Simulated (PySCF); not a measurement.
# C$_{4}$H$_{13}$FSi$_{3}$: what the fields show

```xyz
21

F    -4.4439   -0.5382    0.0359
C    -3.1831   -0.9935    0.3730
Si   -1.8999   -0.3126   -0.8909
C    -0.0961   -0.7954   -0.4298
C     0.6139    0.5636   -0.6413
C     1.7454    0.8251    0.3459
Si    3.1543   -0.4523    0.2557
Si   -0.9023    1.7717   -0.6137
H    -3.2440   -2.0848    0.3752
H    -3.0007   -0.6542    1.3954
H    -2.3420   -0.8243   -2.1978
H     0.3634   -1.5949   -1.0078
H    -0.0203   -1.0888    0.6187
H     1.0394    0.5702   -1.6510
H     2.1564    1.8189    0.1503
H     1.3377    0.8583    1.3594
H     3.6002   -0.5644   -1.1354
H     2.7092   -1.7659    0.7267
H     4.2688   -0.0055    1.0954
H    -1.0240    2.4752    0.6712
H    -0.8413    2.8087   -1.6490
```

Geometry: GFN2-xTB.

Method: PBE0/pcSseg-1, SCF density, gas phase, non-relativistic (PySCF 2.14.0).

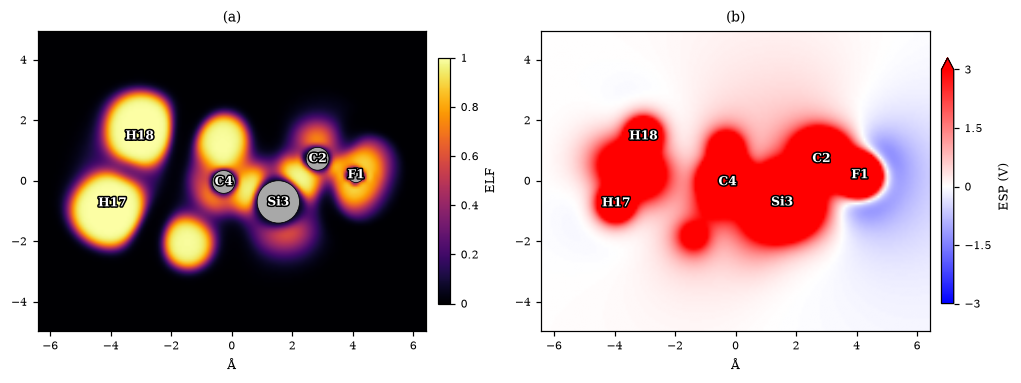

Figure 1. (a) electron localisation function; (b) molecular electrostatic potential on the plane of atoms C2, Si3 and C4. Grey discs cover the atomic cores in the ELF map.

What do the fields say about this system?

The section cuts through F, C, Si and H sites. C–F (1.38 Å): the ELF peaks at about 0.85 between the atoms: a polar covalent bond. C–Si (1.93 Å): the ELF peaks at about 1 between the atoms; localised, covalent bonding. The ELF also peaks beside F1, away from the bonds: lone-pair regions. In this plane, outside the dense part of the molecule, the potential is most negative (−1.3 V) near F1.

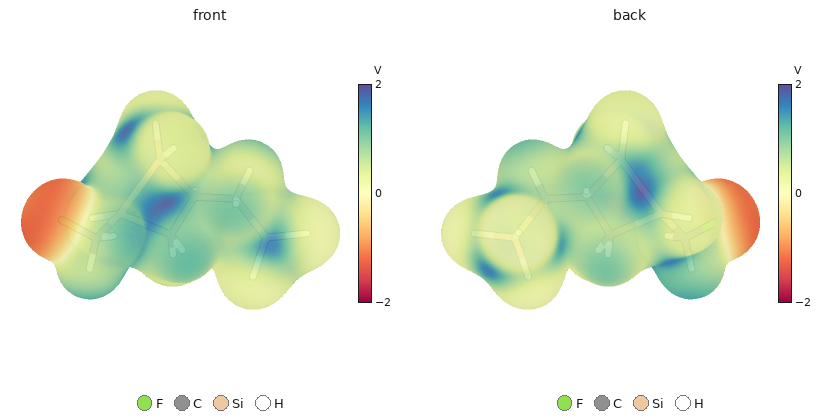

Figure 2. The electrostatic potential painted on the density surface at 0.004 e/bohr³, seen from the front and from behind; the colour scale runs from red (negative) to blue (positive).

Describe the electrostatic potential map.

The most negative region (about −1.2 V, or −28 kcal/mol for a unit charge) lies over F1, the most positive (about +1.8 V, or +42 kcal/mol for a unit charge) over Si3 and Si8.

Timing: the PBE0/pcSseg-1 NMR shielding run behind this (21 atoms in its input) took 2.8 min on one thread of Intel Xeon at 2.5 GHz, with a peak memory of 1.1 GiB. The host was shared with other jobs.
